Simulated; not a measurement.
**Hf: a trial structure relaxed**

Aim: relax Hf from this start, F type (C2/m, No. 12), and see where it ends.

Computed with an electronic-structure code (DFT PBE, scalar-relativistic, plane waves, PAW, unless a step's input says otherwise).

### 1 Starting point

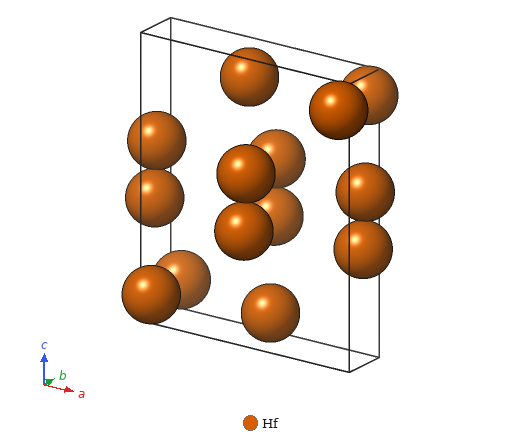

The starting structure, seen slightly off an axis (hafnium orange). The cell drawn here is the conventional one.

Coordinates:

```
Hf
1.0
     3.22387   -1.92260    0.00000
     3.22387    1.92260    0.00000
    -1.80069    0.00000    8.34692
Hf
4
Direct
  0.05040 0.05040 0.09960
  0.94960 0.94960 0.90040
  0.50500 0.50500 0.60000
  0.49500 0.49500 0.40000
```

### 2 Quick check of gap, pressure and forces

File input.yaml:

```yaml
crystal:
  lattice:
    - [3.2238711312, -1.922599511, 0.0]
    - [3.2238711312, 1.922599511, 0.0]
    - [-1.8006902896, 0.0, 8.3469188843]
  atoms:
    - { symbol: Hf, position: [0.0504, 0.0504, 0.0996] }
    - { symbol: Hf, position: [0.9496, 0.9496, 0.9004] }
    - { symbol: Hf, position: [0.505, 0.505, 0.6] }
    - { symbol: Hf, position: [0.495, 0.495, 0.4] }
basis:
  ecutwfc: 420
kpoints:
  mp_grid: { grid: [6, 6, 2] }
hamiltonian:
  xc: pbe
scf:
  occupations: { method: gaussian, width: 0.1 }
  lower_state_search: "off"
output:
  forces: true
  stress: true
  eigenvalues: true
```

The log of the run:

```text
[... 33 lines left out ...]
SCF 1 converged in 11 iterations: F = -62853.774817 eV  dr2 = 3.23e-8
SCF converged after 11 iterations
Free energy (F): -62853.774817 eV
Harris-Foulkes:  -62853.774817 eV  (|F-HF|=2.62e-10)
Internal energy: -62853.746090 eV  (E = F + TS)
E sigma→0 (E₀):  -62853.760454 eV
Entropy (-TS):   -0.028727 eV (-7.182 meV/atom)
Fermi energy:    15.537045 eV
--- Per-component energies (eV) ---
  E_band       = -248.004883
  E_kinetic    = 1789.173834
  E_local      = -26387.567358  (includes V_loc(G=0)·N_el)
  E_nonlocal   = -4965.659671
  E_hartree    = 12382.704734
  E_xc         = -1215.793977
  E_vxc        = -1086.098054  (∫ρ·V_xc dr)
  E_paw        = -27738.462722  (= ΣΔE_a)
  E_vpaw       = 5636.728240  (= ΣTr[D̂ρ^β])
  E_aug_tail   = -0.000005  (compensation charges beyond the density's cutoff)
  E_ewald      = -16718.140926
  E_smearing   = -0.028727  (= −TS)
  E_closure    = -0.000000  (closes the sum)
  Σ components = -62853.774817   (vs F -62853.774817, Δ=0.00e0)
--- Forces (eV/Å), atoms counted from 1 ---
  atom   1  Hf    11.84072399     0.00000000    64.20810696
  atom   2  Hf   -11.84072399    -0.00000000   -64.20810696
  atom   3  Hf   -11.22869031    -0.00000000    61.76612613
  atom   4  Hf    11.22869031     0.00000000   -61.76612613
  max |Σ_I F_I| component: 0.00e0 eV/Å
--- Stress (GPa, compression-positive) ---
       -6.639998       0.000000       0.236653
        0.000000     -16.695314      -0.000000
        0.236652      -0.000000     317.704198
  P = ⅓ Tr σ = 98.1230 GPa (981.230 kbar)
--- Band table (eV; the first three rows and the last of 26) ---
  k-point 0: bands = ["-48.7576", "-48.6602", "-43.9412", "-43.8909", "-20.8234", "-20.6800", "-16.0563", "-16.0019", "-15.9955", "-15.9429", "-12.8370", "-12.7649", "-12.7472", "-12.7245", "-8.3990", "-8.0334", "3.5876", "3.5967", "3.6065", "3.6234", "3.6573", "3.6693", "4.1093", "4.1094", "4.1156", "4.1181", "4.4450", "4.4496", "4.4678", "4.4722", "4.5375", "4.5446", "4.5480", "4.5551", "4.6658", "4.6682", "4.6740", "4.6780", "4.7093", "4.7272", "4.7366", "4.7386", "4.7479", "4.7504", "10.3080", "11.1875", "13.4103", "14.5430", "14.6109", "15.4194", "15.4952", "15.4965", "15.7217", "15.8920", "16.0077", "16.1736", "18.0481", "19.8223", "20.2459", "20.7281", "20.7543", "20.9279", "22.6650"]
  k-point 1: bands = ["-48.7574", "-48.6604", "-43.9396", "-43.8925", "-20.7849", "-20.7195", "-16.0452", "-16.0072", "-16.0004", "-15.9443", "-12.8137", "-12.7701", "-12.7576", "-12.7321", "-8.2809", "-8.1525", "3.5879", "3.5964", "3.6066", "3.6233", "3.6589", "3.6681", "4.1093", "4.1096", "4.1155", "4.1181", "4.4455", "4.4494", "4.4680", "4.4721", "4.5374", "4.5442", "4.5482", "4.5549", "4.6645", "4.6675", "4.6734", "4.6735", "4.7211", "4.7298", "4.7328", "4.7371", "4.7476", "4.7478", "10.7515", "10.7733", "13.9267", "13.9552", "14.8327", "14.9218", "14.9347", "15.0907", "15.9759", "15.9841", "16.2659", "16.3770", "19.8928", "19.9063", "20.0273", "20.0966", "20.6181", "20.6772", "22.9892"]
  k-point 2: bands = ["-48.7569", "-48.6596", "-43.9402", "-43.8907", "-20.8149", "-20.6865", "-16.0737", "-16.0191", "-16.0119", "-15.9548", "-12.8471", "-12.7710", "-12.7675", "-12.7329", "-8.3757", "-8.0517", "3.5831", "3.5924", "3.6046", "3.6215", "3.6690", "3.6806", "4.1090", "4.1118", "4.1155", "4.1201", "4.4485", "4.4530", "4.4639", "4.4682", "4.5391", "4.5460", "4.5462", "4.5530", "4.6664", "4.6684", "4.6745", "4.6779", "4.7101", "4.7285", "4.7345", "4.7393", "4.7473", "4.7495", "10.8448", "11.6880", "13.7821", "14.3934", "14.6149", "14.7624", "15.2131", "15.3720", "15.6077", "16.1955", "16.4682", "16.5946", "18.4846", "19.3936", "20.2018", "20.5070", "21.0299", "21.2386", "22.4399"]
  k-point 25: bands = ["-48.7540", "-48.6570", "-43.9369", "-43.8900", "-20.7804", "-20.7153", "-16.1129", "-16.0774", "-16.0572", "-16.0394", "-12.8338", "-12.8297", "-12.8049", "-12.7903", "-8.2689", "-8.1432", "3.5840", "3.5896", "3.5927", "3.6071", "3.6999", "3.7075", "4.1072", "4.1166", "4.1206", "4.1261", "4.4504", "4.4544", "4.4612", "4.4650", "4.5403", "4.5442", "4.5469", "4.5509", "4.6652", "4.6712", "4.6734", "4.6773", "4.7193", "4.7281", "4.7354", "4.7377", "4.7437", "4.7461", "13.0751", "13.2798", "13.9019", "14.2925", "14.8271", "14.8792", "15.3995", "15.5832", "15.8567", "16.4592", "17.9400", "18.1998", "18.3369", "18.3442", "20.1590", "20.2409", "21.3706", "21.5342", "21.7277"]
```

Wall time 5 s (4 threads of an x86-64 CPU, shared host); peak memory 0.56 GiB.

From the probe: pressure 98.1 GPa, largest force 65.29 eV/Å, gap on this mesh none (metal). Stress or forces are large, so a loose relaxation on a coarse mesh comes first.

### 3 Rough relaxation on the coarse mesh

input.yaml, as its differences from that of step 2:

```diff
@@ -23 +23,6 @@
   eigenvalues: true
+relax:
+  adjacent_minimum: "off"
+  f_tol: 0.04
+  max_steps: 70
+  cell: { stress_tol: 0.4 }
```

The log of the run:

```text
Warning: RAYON_NUM_THREADS=4 ignored (pool sized by the plan → 4); use --threads N
Engine: dft, x86_64-unknown-linux-gnu
Pseudopotentials: kind: paw
Pseudopotential: Hf, paw, valence charge 26, recommended cutoff 420 eV (normal), Hf.paw
Functional definition: PBE
  parameter kappa = 0.804
  parameter beta = 0.06672455060314922
  exchange = pbe_x(kappa = kappa, mu = beta*pi^2/3)
  correlation = pbe_c(beta = beta)
Crystal: 4 atoms, lattice volume = 103.472 Å³
Basis set: ecut = 420 eV, 2025 PW (Γ), exchange–correlation on 54×54×120 points (8 copies of the dense FFT grid, shifted against one another)
Bands: 63, of which v1, the nominal top of the filled ones, is band 52 counted from 1 (51 counted from 0)
Symmetry: 4 space group operations
Space group: C2/m (ITA 12), of the structure as read, at distance tolerance 4.7e-5 Å
k-points: 26 of 72
Non-local potential: Hf, projectors of the file, l = 0: 3, l = 1: 2, l = 2: 2, l = 3: 3
PAW form: soft (Blöchl's): semilocal exchange-correlation on the pseudo side does not see the compensation charge
PAW one-centre angular grid: Hf, 590 points (default); XC on 64 Gauss nodes
Initial density: superposition of atomic densities (neutral atoms: chi_scale 0, normalization atom), corrected by the library's trained network
Initial wavefunctions: pseudopotential atomic-orbital guess
Functional: x = pbe(κ = 0.804, μ = 0.2195149727645171), c = pbe(β = 0.06672455060314922)
SCF iter   1: F=—  HF=-62854.868283 eV  |F-HF|=—  |Δ(HF+E_count)|=         —  Δρ=5.49e-2  dr2=3.44e0  ethr=1.77e-3  ⟨swp⟩=8.7  Hψ=8963  notcnv=0  defer=10
preconditioner: auto → Kerker (q_TF=auto, 2.731 Å⁻¹)  [metal: Δε(μ)=0.056 eV  Ē_g=17.509 eV  σ=0.100 eV  W_gap=0.30  n_scr=36 (ndim 8)  ℏωp=35.0 eV  f_vac=0.000  D(μ)=3.97/eV (n_scr^D=34)]
SCF iter   2: F=—  HF=-62854.101018 eV  |F-HF|=—  |Δ(HF+E_count)|=   7.67e-1  Δρ=2.94e-2  dr2=1.13e0  ethr=1.77e-3  ⟨swp⟩=2.8  Hψ=3120  notcnv=0  defer=97
SCF iter   3: F=—  HF=-62853.910700 eV  |F-HF|=—  |Δ(HF+E_count)|=   1.90e-1  Δρ=1.29e-2  dr2=2.79e-1  ethr=1.09e-3  ⟨swp⟩=4.0  Hψ=3115  notcnv=0  defer=97
SCF iter   4: F=—  HF=-62853.773364 eV  |F-HF|=—  |Δ(HF+E_count)|=   1.37e-1  Δρ=5.65e-3  dr2=3.20e-2  ethr=2.68e-4  ⟨swp⟩=2.9  Hψ=3316  notcnv=0  defer=97
SCF iter   5: F=—  HF=-62853.775488 eV  |F-HF|=—  |Δ(HF+E_count)|=   2.12e-3  Δρ=1.77e-3  dr2=4.71e-3  ethr=3.07e-5  ⟨swp⟩=4.0  Hψ=3981  notcnv=0  defer=95
SCF iter   6: F=—  HF=-62853.774630 eV  |F-HF|=—  |Δ(HF+E_count)|=   8.58e-4  Δρ=4.99e-4  dr2=2.46e-4  ethr=4.53e-6  ⟨swp⟩=2.8  Hψ=2690  notcnv=0  defer=95
SCF iter   7: F=—  HF=-62853.774897 eV  |F-HF|=—  |Δ(HF+E_count)|=   2.67e-4  Δρ=1.93e-4  dr2=5.24e-5  ethr=2.37e-7  ⟨swp⟩=5.7  Hψ=4462  notcnv=0  defer=95
SCF iter   8: F=—  HF=-62853.774902 eV  |F-HF|=—  |Δ(HF+E_count)|=   4.87e-6  Δρ=1.47e-4  dr2=3.16e-5  ethr=5.04e-8  ⟨swp⟩=4.5  Hψ=4344  notcnv=0  defer=95
SCF iter   9: F=—  HF=-62853.774816 eV  |F-HF|=—  |Δ(HF+E_count)|=   8.60e-5  Δρ=3.70e-5  dr2=1.61e-6  ethr=3.04e-8  ⟨swp⟩=3.6  Hψ=3192  notcnv=0  defer=95
SCF iter  10: F=—  HF=-62853.774817 eV  |F-HF|=—  |Δ(HF+E_count)|=   1.29e-6  Δρ=1.38e-5  dr2=2.82e-7  ethr=1.55e-9  ⟨swp⟩=5.1  Hψ=4949  notcnv=0  defer=95
SCF iter  11: F=-62853.774817 eV  HF=-62853.774817 eV  |F-HF|=2.62e-10  |Δ(HF+E_count)|=   4.77e-8  Δρ=5.07e-6  dr2=3.23e-8  ethr=9.62e-11  ⟨swp⟩=24.9  Hψ=18019  notcnv=0
SCF 1 converged in 11 iterations: F = -62853.774817 eV  dr2 = 3.23e-8
relax step   1: F+E_penalty+E_count = -62853.77481705 eV  Δ(F+E_penalty+E_count) = +0.000e0 eV  max|allowed force component| = 6.421e1 eV/Å  Δτ_max = 0.0000 Å  P = +98.123 GPa  Ω = 103.472 Å³  (11 SCF iters, dr2 threshold 1.00e-7 eV, accepted)
[... from here on, the SCF cycles and remarks between the steps are left out ...]
relax step   2: F+E_penalty+E_count = -62877.20877564 eV  Δ(F+E_penalty+E_count) = -2.343e1 eV  max|allowed force component| = 8.131e0 eV/Å  Δτ_max = 0.1984 Å  P = +6.121 GPa  Ω = 105.886 Å³  energy of the carried Pulay correction = -1.593e-2 eV  (10 SCF iters, dr2 threshold 4.00e-7 eV, accepted)
relax step   3: F+E_penalty+E_count = -62879.43922709 eV  Δ(F+E_penalty+E_count) = -2.230e0 eV  max|allowed force component| = 6.088e0 eV/Å  Δτ_max = 0.0428 Å  P = +5.012 GPa  Ω = 98.932 Å³  energy of the carried Pulay correction = +3.100e-2 eV  (8 SCF iters, dr2 threshold 4.00e-7 eV, accepted)
relax step   4: F+E_penalty+E_count = -62881.98959769 eV  Δ(F+E_penalty+E_count) = -2.550e0 eV  max|allowed force component| = 3.585e0 eV/Å  Δτ_max = 0.0736 Å  P = +5.697 GPa  Ω = 91.991 Å³  energy of the carried Pulay correction = +8.118e-2 eV  (9 SCF iters, dr2 threshold 4.00e-7 eV, accepted)
relax step   5: F+E_penalty+E_count = -62883.74062047 eV  Δ(F+E_penalty+E_count) = -1.751e0 eV  max|allowed force component| = 1.675e0 eV/Å  Δτ_max = 0.0697 Å  P = +6.681 GPa  Ω = 88.354 Å³  energy of the carried Pulay correction = +1.089e-1 eV  (8 SCF iters, dr2 threshold 4.00e-7 eV, accepted)
relax step   6: F+E_penalty+E_count = -62884.53464076 eV  Δ(F+E_penalty+E_count) = -7.940e-1 eV  max|allowed force component| = 7.474e-1 eV/Å  Δτ_max = 0.0711 Å  P = +6.053 GPa  Ω = 87.958 Å³  energy of the carried Pulay correction = +1.120e-1 eV  (8 SCF iters, dr2 threshold 4.00e-7 eV, accepted)
relax step   7: F+E_penalty+E_count = -62884.89498851 eV  Δ(F+E_penalty+E_count) = -3.603e-1 eV  max|allowed force component| = 4.234e-1 eV/Å  Δτ_max = 0.1942 Å  P = +3.301 GPa  Ω = 89.484 Å³  energy of the carried Pulay correction = +1.002e-1 eV  (9 SCF iters, dr2 threshold 4.00e-7 eV, accepted)
relax step   8: F+E_penalty+E_count = -62885.06725394 eV  Δ(F+E_penalty+E_count) = -1.723e-1 eV  max|allowed force component| = 2.387e-1 eV/Å  Δτ_max = 0.1954 Å  P = -0.685 GPa  Ω = 92.355 Å³  energy of the carried Pulay correction = +7.846e-2 eV  (9 SCF iters, dr2 threshold 4.00e-7 eV, accepted)
relax step   9: F+E_penalty+E_count = -62885.20373881 eV  Δ(F+E_penalty+E_count) = -1.365e-1 eV  max|allowed force component| = 1.443e-1 eV/Å  Δτ_max = 0.2000 Å  P = -1.020 GPa  Ω = 92.080 Å³  energy of the carried Pulay correction = +8.051e-2 eV  (9 SCF iters, dr2 threshold 4.00e-7 eV, accepted)
relax step  10: F+E_penalty+E_count = -62885.27556332 eV  Δ(F+E_penalty+E_count) = -7.182e-2 eV  max|allowed force component| = 8.897e-2 eV/Å  Δτ_max = 0.2000 Å  P = +0.674 GPa  Ω = 90.398 Å³  energy of the carried Pulay correction = +9.320e-2 eV  (9 SCF iters, dr2 threshold 4.00e-7 eV, accepted)
relax step  11: F+E_penalty+E_count = -62885.27791451 eV  Δ(F+E_penalty+E_count) = -2.351e-3 eV  max|allowed force component| = 4.655e-2 eV/Å  Δτ_max = 0.0428 Å  P = -0.016 GPa  Ω = 90.966 Å³  energy of the carried Pulay correction = +8.889e-2 eV  (7 SCF iters, dr2 threshold 4.00e-7 eV, accepted)
relax step  12: F+E_penalty+E_count = -62885.27893487 eV  Δ(F+E_penalty+E_count) = -1.020e-3 eV  max|allowed force component| = 2.101e-2 eV/Å  Δτ_max = 0.0119 Å  P = +0.019 GPa  Ω = 90.950 Å³  energy of the carried Pulay correction = +8.902e-2 eV  (8 SCF iters, dr2 threshold 1.35e-7 eV, accepted)
relax step  13: F+E_penalty+E_count = -62885.30676613 eV  Δ(F+E_penalty+E_count) = -2.783e-2 eV  max|allowed force component| = 2.205e-2 eV/Å  Δτ_max = 0.0000 Å  P = -0.645 GPa  Ω = 90.950 Å³  stress off target by 1.18e0 GPa  SCF on the basis re-selected at this cell (its energy is not comparable with the rows above)  (7 SCF iters)
relax step  14: F+E_penalty+E_count = -62885.31042602 eV  Δ(F+E_penalty+E_count) = -3.660e-3 eV  max|allowed force component| = 3.519e-2 eV/Å  Δτ_max = 0.0129 Å  P = +0.473 GPa  Ω = 89.936 Å³  energy of the carried Pulay correction = +2.815e-4 eV  (5 SCF iters, dr2 threshold 4.00e-7 eV, accepted)
relax step  15: F+E_penalty+E_count = -62885.31166676 eV  Δ(F+E_penalty+E_count) = -1.241e-3 eV  max|allowed force component| = 6.034e-3 eV/Å  Δτ_max = 0.0150 Å  P = +0.037 GPa  Ω = 90.311 Å³  energy of the carried Pulay correction = +1.780e-4 eV  (6 SCF iters, dr2 threshold 4.00e-7 eV, accepted)
relax step  16: F+E_penalty+E_count = -62885.31147483 eV  Δ(F+E_penalty+E_count) = +1.919e-4 eV  max|allowed force component| = 6.023e-3 eV/Å  Δτ_max = 0.0000 Å  P = +0.038 GPa  Ω = 90.311 Å³  stress off target by 6.84e-2 GPa  SCF on the basis re-selected at this cell (its energy is not comparable with the rows above)  (4 SCF iters)
basis re-selected at this cell: Δ(F+E_penalty+E_count) = +1.919e-4 eV, ΔP = +0.000 GPa vs the last step (what re-selecting the basis moved, of the pressure what is left beyond the Pulay correction that the steps carried, after the strain that the cell walked since its last selection, with what the two solves' SCF thresholds leave and, on support functions, any second-order correction that the steps lacked; it is no measure of the basis error at this ecutwfc). This SCF's stress stands 6.84e-2 GPa from its target on what of the cell is left free (relax.cell.stress_tol is 4.00e-1 GPa) and its largest allowed force component is 6.02e-3 eV/Å (relax.f_tol is 4.00e-2 eV/Å): within both
SCF converged after 4 iterations
Free energy (F): -62885.311475 eV
Harris-Foulkes:  -62885.311475 eV  (|F-HF|=3.06e-10)
Internal energy: -62885.286226 eV  (E = F + TS)
E sigma→0 (E₀):  -62885.298850 eV
Entropy (-TS):   -0.025249 eV (-6.312 meV/atom)
Fermi energy:    19.586917 eV
--- Per-component energies (eV) ---
  E_band       = 122.756640
  E_kinetic    = 1695.737681
  E_local      = -20378.276060  (includes V_loc(G=0)·N_el)
  E_nonlocal   = -4977.553359
  E_hartree    = 9579.418993
  E_xc         = -1200.081053
  E_vxc        = -1064.282622  (∫ρ·V_xc dr)
  E_paw        = -27710.943424  (= ΣΔE_a)
  E_vpaw       = 5688.293717  (= ΣTr[D̂ρ^β])
  E_aug_tail   = -0.000005  (compensation charges beyond the density's cutoff)
  E_ewald      = -19893.588998
  E_smearing   = -0.025249  (= −TS)
  E_closure    = -0.000000  (closes the sum)
  Σ components = -62885.311475   (vs F -62885.311475, Δ=0.00e0)
--- Forces (eV/Å), atoms counted from 1 ---
  atom   1  Hf    -0.00067392    -0.00000000     0.00602264
  atom   2  Hf     0.00067392     0.00000000    -0.00602264
  atom   3  Hf    -0.00000906    -0.00000000     0.00262925
  atom   4  Hf     0.00000906     0.00000000    -0.00262925
  max |Σ_I F_I| component: 0.00e0 eV/Å
--- Stress (GPa, compression-positive) ---
        0.005720       0.000000       0.028750
        0.000000       0.052195       0.000000
        0.028750       0.000000       0.055258
  P = ⅓ Tr σ = 0.0377 GPa (0.377 kbar)
--- Band table (eV; the first three rows and the last of 26) ---
  k-point 0: bands = ["-42.2465", "-42.2145", "-42.1718", "-42.1411", "-11.3282", "-10.9375", "-10.9227", "-10.6418", "-10.6335", "-10.5844", "-10.5770", "-10.5523", "-10.5399", "-10.5079", "-10.4930", "-10.4883", "7.7848", "7.7916", "7.8015", "7.8022", "7.8025", "7.8030", "7.8050", "7.8180", "7.8266", "7.8268", "7.8394", "7.8414", "7.8548", "7.8618", "7.8653", "7.8754", "7.8766", "7.8789", "7.8795", "7.8799", "7.8805", "7.8943", "7.8992", "7.9015", "7.9160", "7.9162", "7.9431", "7.9445", "12.3543", "14.2606", "14.2698", "15.9690", "19.7255", "19.7698", "20.1794", "20.6956", "20.7791", "20.8990", "20.9628", "21.0182", "21.0291", "21.1159", "21.2163", "21.2856", "23.0500", "23.1185", "23.9945"]
[... 3 lines left out ...]
--- Relaxed structure (14 steps of the walk, 14 accepted, 2 SCFs on fresh bases) ---
  F+E_penalty+E_count = -62885.31147483 eV   max|allowed force component| = 6.023e-3 eV/Å   (the final SCF, on the basis selected at the relaxed cell)
  cell:  # Å, volume = 90.3109 Å³
    - [2.7672983644583664, -1.5902142946863467, -0.05334682161915982]
    - [2.7672983644583664, 1.5902142946863467, -0.05334682161915982]
    - [-1.68379214465559, 5.503500142123659e-32, 10.29366301405308]
  atoms:
    - { symbol: Hf, position: [0.20608621180924636, 0.20608621180924636, 0.1255869554544326] }
    - { symbol: Hf, position: [0.7939137881907536, 0.7939137881907536, 0.8744130445455675] }
    - { symbol: Hf, position: [0.3758138482993722, 0.3758138482993722, 0.6249499452334378] }
    - { symbol: Hf, position: [0.6241861517006275, 0.6241861517006275, 0.37505005476656184] }
```

Wall time 55 s (4 threads of an x86-64 CPU, shared host); peak memory 0.59 GiB.

The steps of the relaxation:

```csv
step,energy from step 1 (eV/cell),largest force component (eV/Å),pressure (GPa),volume (Å³)
1,0.0000,64.2081,98.12,103.47
2,-23.4340,8.1311,6.12,105.89
3,-25.6644,6.0881,5.01,98.93
4,-28.2148,3.5852,5.70,91.99
5,-29.9658,1.6745,6.68,88.35
6,-30.7598,0.7474,6.05,87.96
7,-31.1202,0.4234,3.30,89.48
8,-31.2924,0.2387,-0.69,92.35
9,-31.4289,0.1443,-1.02,92.08
10,-31.5007,0.0890,0.67,90.40
11,-31.5031,0.0465,-0.02,90.97
12,-31.5041,0.0210,0.02,90.95
13,-31.5319,0.0220,-0.65,90.95
14,-31.5356,0.0352,0.47,89.94
15,-31.5368,0.0060,0.04,90.31
16,-31.5367,0.0060,0.04,90.31
```

Step 1 is the start. Steps 13, 16 each repeat the geometry before them on a plane-wave basis chosen anew, so the energy can jump there without any move.

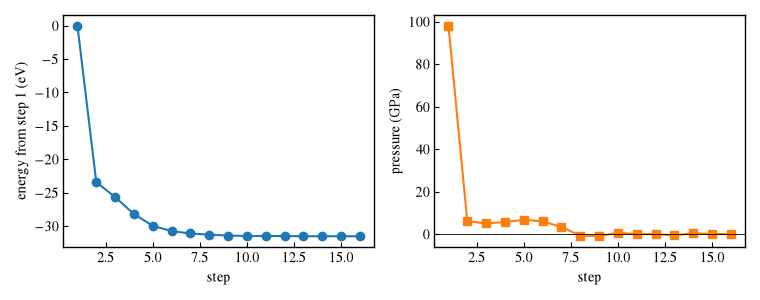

Energy and pressure along the relaxation.

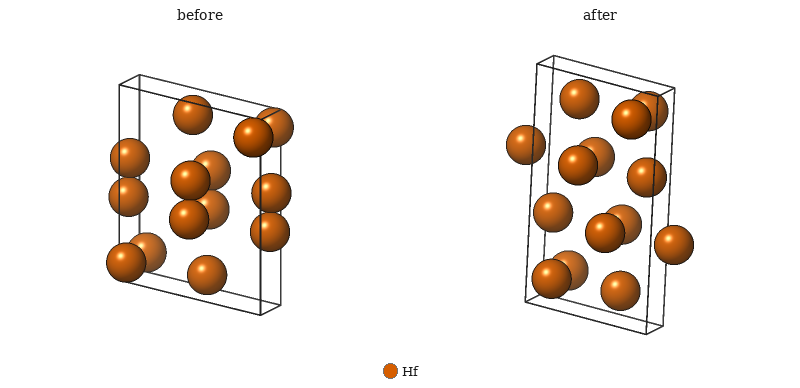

The structure before (left) and after (right) the relaxation, drawn at the same scale.

Lengths and angles in the start's conventional setting:

|  | before | after | change |
| --- | --- | --- | --- |
| a (Å) | 6.448 | 5.536 | -14.1 % |
| b (Å) | 3.845 | 3.180 | -17.3 % |
| c (Å) | 8.539 | 10.430 | +22.2 % |
| β (°) | 102.17 | 100.39 | -1.7 % |
| volume (Å³/atom) | 25.87 | 22.58 | -12.7 % |
| shortest distance (Å) | 1.688 | 3.148 | +86.5 % |
| space group (0.01 Å) | C2/m | C2/m | same |

The run keeps the 4 symmetry operations of the start, so it could not have lowered the symmetry.

[end of part 1 of 2]
